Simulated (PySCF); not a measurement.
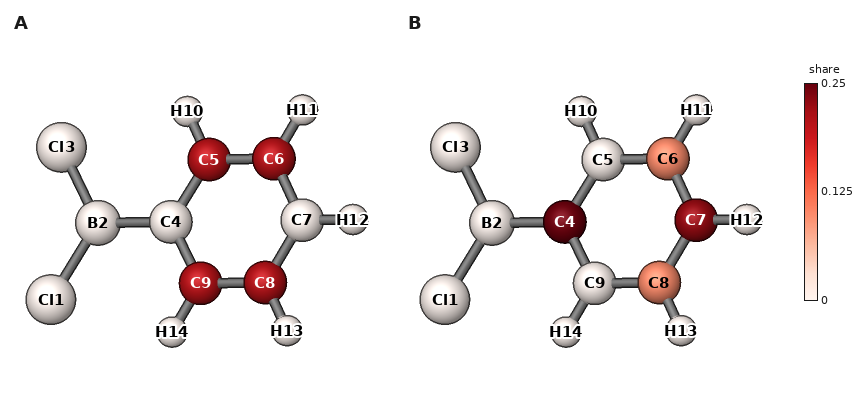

Each panel colours the atoms by their Löwdin share in one orbital (up to four of the largest shares; other atoms are shown as zero). The geometry was computed by an optimisation with GFN2-xTB. No frequency run is at hand to confirm it as a minimum. Computed with PBE0/def2-SVPD (PySCF 2.14.0).

The panels show the HOMO−1, HOMO, in some order. Which is which?

Answer. A: HOMO, −7.73 eV; C6 0.20, C8 0.20, C9 0.20, C5 0.20
B: HOMO−1, −7.83 eV; C4 0.25, C7 0.23, C8 0.10, C6 0.10

The geometry is semi-empirical. Around B such bond lengths and angles can be off by a tenth of an ångström or more and by several degrees, and values that hang on the shape move with them.

Run time: the TDDFT PBE0/def2-SVPD run behind this (14 atoms in its input) took 39 s of wall time on one thread (processor not recorded).
